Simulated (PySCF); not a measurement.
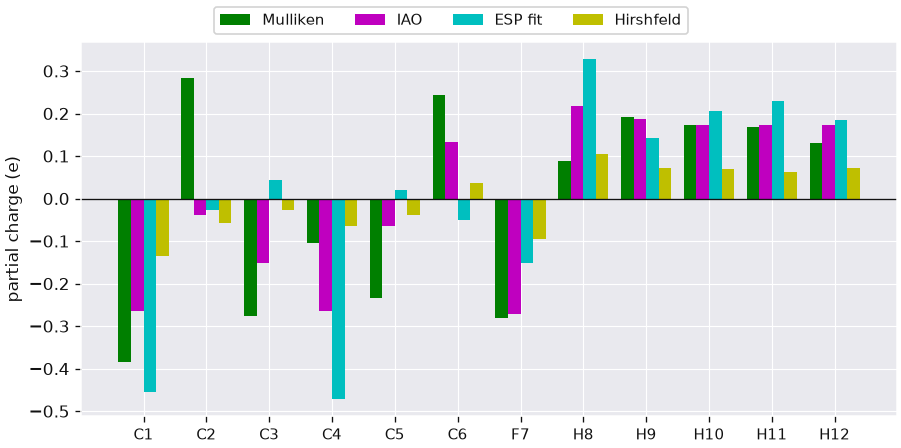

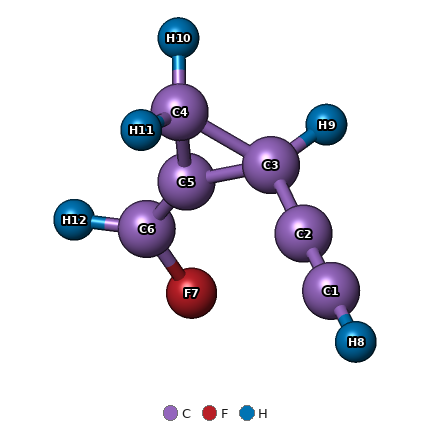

Atomic charges of C₆H₅F, SMILES C#C[C@@H]1C/C1=C/F by 4 schemes, PBE0/pcSseg-1 (IEF-PCM acetone) with PySCF 2.14.0, at a PBE0-D3(BJ)/def2-SVP geometry (no frequency check).

### On which atom do the schemes disagree most?

On C4: Mulliken −0.10, IAO −0.26, ESP fit −0.47, Hirshfeld −0.06 e.

### Which scheme gives the smallest charges overall?

Hirshfeld: mean absolute charge Hirshfeld 0.07, IAO 0.18, ESP fit 0.19, Mulliken 0.21 e.

Run time: the PBE0/pcSseg-1 NMR shielding run behind this (12 atoms in its input) needed 7.5 s of wall time on one thread of AMD EPYC 9R45, with a peak memory of 0.75 GiB. The host was shared with other jobs, which can slow a run.
